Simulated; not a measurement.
# Geometry relaxation, with input and output: BH$_{3}$OF

BH$_{3}$OF, multiplicity 2, computed with UKS PBE0/def2-SVP.

It belongs to a series of runs on one base structure; here: end point A relaxed. Figures and captions count atoms from 1; the log counts them from 0 in places.

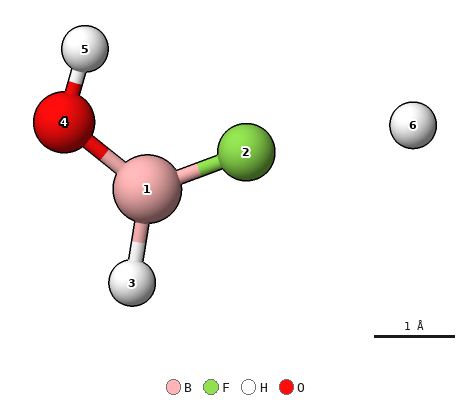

Figure 1. The structure as given in the input (ball-and-stick view, seen on its broad side; atoms are numbered from 1 in the order of the input).

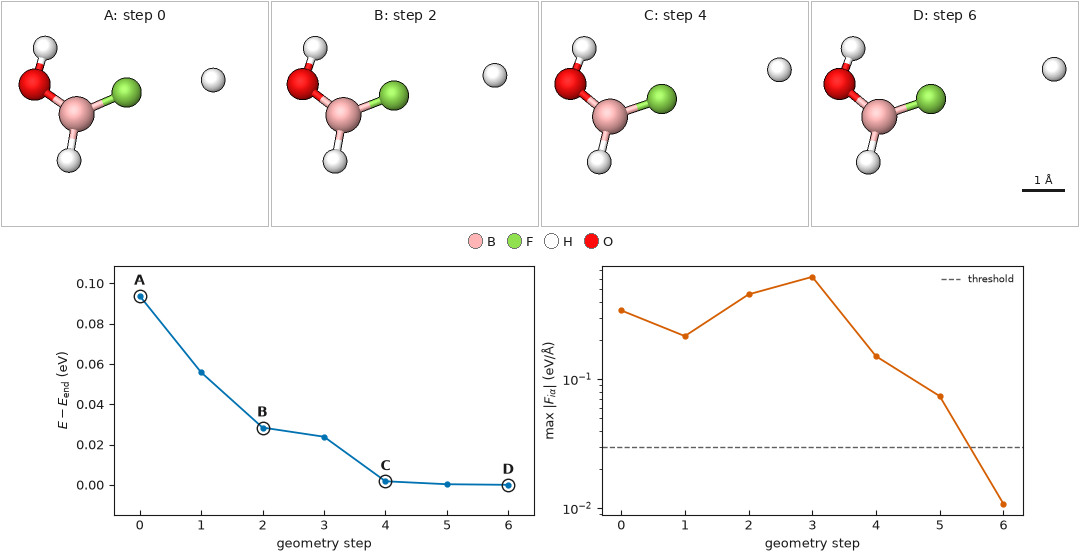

Figure 2. Frames of the relaxation (ball-and-stick view, seen at a tilt) above the curves, on which the letters mark them (the first geometry is step 0 here and step 1 in the log).

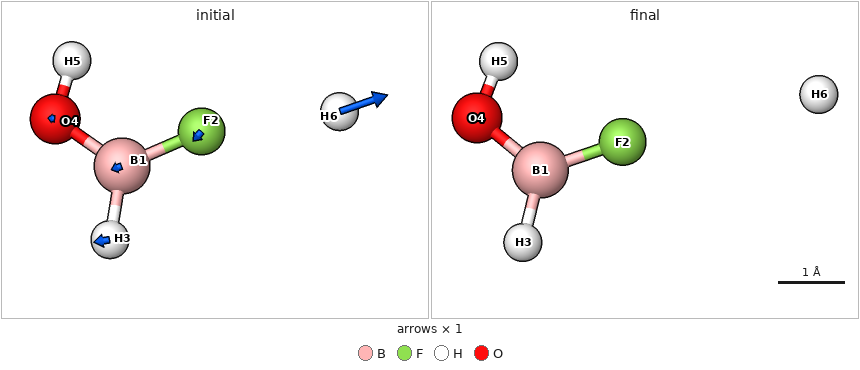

Figure 3. Before (left) and after (right) the relaxation, at one scale (ball-and-stick view, seen at a tilt). The blue arrows give the displacements, at true length. The energy falls by 0.094 eV in 6 geometry steps. The largest force component goes from 0.34 to 0.011 eV/Å. The largest move after the best rigid fit is that of H6, 0.80 Å. By element the largest moves are H 0.80 Å, F 0.21 Å, B 0.19 Å, O 0.13 Å. (Atoms are counted from 1 in the order of the input.)

The input and output of the run follow.

### The input
```yaml
crystal:
  periodic: [false, false, false]
  atoms:
    - { symbol: B, position_ang: [-0.005688, -0.081115, -0.10135] }
    - { symbol: F, position_ang: [-0.111503, -0.203115, 1.217523] }
    - { symbol: H, position_ang: [1.045033, 0.235902, -0.59194] }
    - { symbol: O, position_ang: [-1.065832, -0.309422, -0.888256] }
    - { symbol: H, position_ang: [-1.858799, -0.556442, -0.396061] }
    - { symbol: H, position_ang: [0.075388, 0.067493, 3.323584] }
magnetization:
  spin_polarized: true
  initial_magnetization: 1
basis:
  gaussian: { orbitals: def2-SVP }
hamiltonian:
  xc: pbe0
relax:
  f_tol: 0.03
  max_steps: 50
```

Command:
```bash
dft run input.yaml --threads 2 --pin off --max-ram 3072MiB --backend cpu --events-out ev --progress --plain --runs-dir out
```

### Output
```
The last accepted step is kept in [file] (removed where the run ends without a failure and the disk answers)
Engine: dft, aarch64-unknown-linux-gnu
Functional definition: PBE0
  parameter a = 0.25
  parameter kappa = 0.804
  parameter beta = 0.06672455060314922
  exchange = (1 - a)*pbe_x(kappa = kappa, mu = beta*pi^2/3) + a*exact_x
  correlation = pbe_c(beta = beta)
610 factors; integrals over basis functions are off by at most 4.7e-4 eV
mean field evaluation 1: about -5475.9135 eV, gradient 3.1e1 eV
mean field evaluation 2: about -5472.6117 eV, gradient 4.4e1 eV
mean field evaluation 4: about -5479.1744 eV, gradient 1.7e0 eV
mean field evaluation 8: about -5479.2247 eV, gradient 5.5e-2 eV
mean field evaluation 16: about -5479.2247 eV, gradient 6.8e-5 eV
mean field -5479.22473539 eV, -201.3577950735 hartree, gradient 6.8e-5 eV, S^2 0.750098; 0 other end points of the search recorded, 0 dependent functions left out
the calculation of the forces begins
reference -5479.22476123 eV, -201.3577960233 hartree; 13, 12 occupied and 44, 45 virtual orbitals, 610 factors
relax step   1: F+E_penalty+E_count = -5479.22473539 eV  Δ(F+E_penalty+E_count) = +0.000e0 eV  max|allowed force component| = 3.422e-1 eV/Å  Δτ_max = 0.0000 Å  (26 SCF iters, accepted)
these checks for a lower state are left out or cut short: starts, cluster_reference, orbital_swaps, neighbouring_geometries, increment
610 factors; integrals over basis functions are off by at most 4.7e-4 eV
mean field -5479.26272694 eV, -201.3591912373 hartree, gradient 7.8e-6 eV, S^2 0.750057; 0 other end points of the search recorded, 0 dependent functions left out
the calculation of the forces begins
reference -5479.26275312 eV, -201.3591921993 hartree; 13, 12 occupied and 44, 45 virtual orbitals, 610 factors
relax step   2: F+E_penalty+E_count = -5479.26272694 eV  Δ(F+E_penalty+E_count) = -3.799e-2 eV  max|allowed force component| = 2.162e-1 eV/Å  Δτ_max = 0.1122 Å  (31 SCF iters, accepted)
these checks for a lower state are left out or cut short: starts, cluster_reference, orbital_swaps, neighbouring_geometries, increment
610 factors; integrals over basis functions are off by at most 4.7e-4 eV
mean field -5479.29015915 eV, -201.3601993523 hartree, gradient 1.5e-5 eV, S^2 0.750017; 0 other end points of the search recorded, 0 dependent functions left out
the calculation of the forces begins
reference -5479.29018544 eV, -201.3602003188 hartree; 13, 12 occupied and 44, 45 virtual orbitals, 610 factors
relax step   3: F+E_penalty+E_count = -5479.29015915 eV  Δ(F+E_penalty+E_count) = -2.743e-2 eV  max|allowed force component| = 4.553e-1 eV/Å  Δτ_max = 0.2000 Å  (29 SCF iters, accepted)
these checks for a lower state are left out or cut short: starts, cluster_reference, orbital_swaps, neighbouring_geometries, increment
610 factors; integrals over basis functions are off by at most 4.8e-4 eV
mean field evaluation 32: about -5479.2551 eV, gradient 5.1e-2 eV
mean field -5479.29471588 eV, -201.3603668094 hartree, gradient 1.0e-5 eV, S^2 0.750005; 0 other end points of the search recorded, 0 dependent functions left out
the calculation of the forces begins
reference -5479.29474268 eV, -201.3603677942 hartree; 13, 12 occupied and 44, 45 virtual orbitals, 610 factors
relax step   4: F+E_penalty+E_count = -5479.29471588 eV  Δ(F+E_penalty+E_count) = -4.557e-3 eV  max|allowed force component| = 6.228e-1 eV/Å  Δτ_max = 0.1952 Å  (29 SCF iters, accepted)
these checks for a lower state are left out or cut short: starts, cluster_reference, orbital_swaps, neighbouring_geometries, increment
610 factors; integrals over basis functions are off by at most 5.0e-4 eV
mean field -5479.31682644 eV, -201.3611793574 hartree, gradient 8.7e-6 eV, S^2 0.750001; 0 other end points of the search recorded, 0 dependent functions left out
the calculation of the forces begins
reference -5479.31685378 eV, -201.3611803620 hartree; 13, 12 occupied and 44, 45 virtual orbitals, 610 factors
relax step   5: F+E_penalty+E_count = -5479.31682644 eV  Δ(F+E_penalty+E_count) = -2.211e-2 eV  max|allowed force component| = 1.509e-1 eV/Å  Δτ_max = 0.1838 Å  (28 SCF iters, accepted)
these checks for a lower state are left out or cut short: starts, cluster_reference, orbital_swaps, neighbouring_geometries, increment
610 factors; integrals over basis functions are off by at most 4.9e-4 eV
mean field -5479.31829577 eV, -201.3612333543 hartree, gradient 7.8e-6 eV, S^2 0.750000; 0 other end points of the search recorded, 0 dependent functions left out
the calculation of the forces begins
reference -5479.31832330 eV, -201.3612343659 hartree; 13, 12 occupied and 44, 45 virtual orbitals, 610 factors
relax step   6: F+E_penalty+E_count = -5479.31829577 eV  Δ(F+E_penalty+E_count) = -1.469e-3 eV  max|allowed force component| = 7.403e-2 eV/Å  Δτ_max = 0.0897 Å  (30 SCF iters, accepted)
these checks for a lower state are left out or cut short: starts, cluster_reference, orbital_swaps, neighbouring_geometries, increment
610 factors; integrals over basis functions are off by at most 5.0e-4 eV
mean field -5479.31859290 eV, -201.3612442735 hartree, gradient 1.0e-5 eV, S^2 0.750000; 0 other end points of the search recorded, 0 dependent functions left out
the calculation of the forces begins
reference -5479.31862048 eV, -201.3612452869 hartree; 13, 12 occupied and 44, 45 virtual orbitals, 610 factors
relax step   7: F+E_penalty+E_count = -5479.31859290 eV  Δ(F+E_penalty+E_count) = -2.971e-4 eV  max|allowed force component| = 1.083e-2 eV/Å  Δτ_max = 0.0260 Å  (23 SCF iters, accepted)
610 factors; integrals over basis functions are off by at most 5.0e-4 eV
mean field evaluation 64: about -5479.2770 eV, gradient 4.2e-1 eV
mean field -5479.31859290 eV, -201.3612442735 hartree, gradient 1.0e-5 eV, S^2 0.750000; 1 other end points of the search recorded, 0 dependent functions left out
the calculation of the forces begins
reference -5479.31862048 eV, -201.3612452869 hartree; 13, 12 occupied and 44, 45 virtual orbitals, 610 factors
Total energy: -5479.31862048 eV, -201.3612452869 hartree
Atom 0 at     0.004392    -0.078263    -0.291511 Å, force     0.004540     0.001253    -0.006769 eV/Å
Atom 1 at    -0.030579    -0.121288     1.038919 Å, force    -0.003196    -0.001722     0.010831 eV/Å
Atom 2 at     1.030292     0.200796    -0.854305 Å, force    -0.001672    -0.000098    -0.004115 eV/Å
Atom 3 at    -1.101453    -0.345445    -1.003015 Å, force     0.006561     0.001889    -0.010352 eV/Å
Atom 4 at    -1.862851    -0.556220    -0.448628 Å, force    -0.006299    -0.001636     0.007312 eV/Å
Atom 5 at     0.038797     0.053721     4.122040 Å, force     0.000066     0.000314     0.003093 eV/Å
Dipole moment:    -0.253604    -0.066790     0.042796 e Å
```

### Trajectory as extended XYZ (Å, eV, eV/Å), 7 frames, from step=1 to step=7
```
6
Properties=species:S:1:pos:R:3:forces:R:3 step=1 energy=-5479.22473
B    -0.0057   -0.0811   -0.1013    0.0774   0.0391  -0.2275
F    -0.1115   -0.2031    1.2175   -0.0595  -0.0728  -0.0873
H     1.0450    0.2359   -0.5919    0.0220   0.0046   0.0058
O    -1.0658   -0.3094   -0.8883   -0.0809  -0.0177  -0.0362
H    -1.8588   -0.5564   -0.3961    0.0105   0.0015   0.0031
H     0.0754    0.0675    3.3236    0.0305   0.0452   0.3422
6
Properties=species:S:1:pos:R:3:forces:R:3 step=2 energy=-5479.26273
B    -0.0079   -0.0821   -0.1254    0.0326  -0.0008  -0.0748
F    -0.1120   -0.2106    1.1963   -0.0323  -0.0341  -0.1358
H     1.0435    0.2353   -0.6154    0.0044   0.0065   0.0053
O    -1.0710   -0.3089   -0.9105   -0.0319  -0.0018  -0.0183
H    -1.8617   -0.5584   -0.4161    0.0081   0.0016   0.0074
H     0.0877    0.0779    3.4346    0.0192   0.0285   0.2162
6
Properties=species:S:1:pos:R:3:forces:R:3 step=3 energy=-5479.29016
B     0.0064   -0.0966   -0.1833   -0.1346   0.3137  -0.3194
F    -0.0803   -0.1560    1.1339    0.0222  -0.1305   0.4553
H     1.0415    0.2279   -0.6929    0.1021  -0.0874  -0.1113
O    -1.0842   -0.3266   -0.9297   -0.0192  -0.1147  -0.0807
H    -1.8567   -0.5512   -0.3947    0.0249   0.0111  -0.0356
H     0.0519    0.0558    3.6302    0.0046   0.0078   0.0917
6
Properties=species:S:1:pos:R:3:forces:R:3 step=4 energy=-5479.29472
B    -0.0023   -0.0401   -0.2320    0.0471  -0.6228  -0.3089
F    -0.0471   -0.1438    1.0878   -0.0258   0.1764   0.3572
H     1.0484    0.1917   -0.7700   -0.0813   0.2171  -0.0626
O    -1.0975   -0.3371   -0.9540   -0.0008   0.2014   0.0588
H    -1.8512   -0.5650   -0.3920    0.0601   0.0255  -0.0805
H     0.0283    0.0476    3.8238    0.0008   0.0024   0.0360
6
Properties=species:S:1:pos:R:3:forces:R:3 step=5 energy=-5479.31683
B     0.0041   -0.0758   -0.2722    0.1509   0.0551   0.0847
F    -0.0364   -0.1059    1.0593    0.0062  -0.0113  -0.0066
H     1.0345    0.1948   -0.8314   -0.0108   0.0012  -0.0088
O    -1.0992   -0.3433   -0.9811   -0.0742  -0.0464  -0.0896
H    -1.8526   -0.5584   -0.4186   -0.0722   0.0007   0.0065
H     0.0282    0.0420    4.0075    0.0002   0.0007   0.0137
6
Properties=species:S:1:pos:R:3:forces:R:3 step=6 energy=-5479.31830
B     0.0064   -0.0770   -0.2851   -0.0740  -0.0195  -0.0141
F    -0.0344   -0.1165    1.0455    0.0278   0.0065  -0.0066
H     1.0294    0.1988   -0.8521    0.0374   0.0102   0.0139
O    -1.0987   -0.3464   -0.9979   -0.0252  -0.0081   0.0226
H    -1.8614   -0.5560   -0.4432    0.0339   0.0104  -0.0209
H     0.0372    0.0504    4.0963    0.0001   0.0004   0.0051
6
Properties=species:S:1:pos:R:3:forces:R:3 step=7 energy=-5479.31859
B     0.0044   -0.0783   -0.2915    0.0045   0.0013  -0.0068
F    -0.0306   -0.1213    1.0389   -0.0032  -0.0017   0.0108
H     1.0303    0.2008   -0.8543   -0.0017  -0.0001  -0.0041
O    -1.1015   -0.3454   -1.0030    0.0066   0.0019  -0.0104
H    -1.8629   -0.5562   -0.4486   -0.0063  -0.0016   0.0073
H     0.0388    0.0537    4.1220    0.0001   0.0003   0.0031
```

### Key numbers

```csv
quantity,value
outcome,converged
total energy,−5479.3186 eV
mean-field energy,−5479.3186 eV
⟨S²⟩,0.750
largest force (length of the vector) at the end,0.012 eV/Å
hardware,"2 threads of Arm Neoverse V1, 24 GiB of memory available, shared host"
wall time,8.7 s (CPU time 16 s)
peak memory,0.14 GiB
```
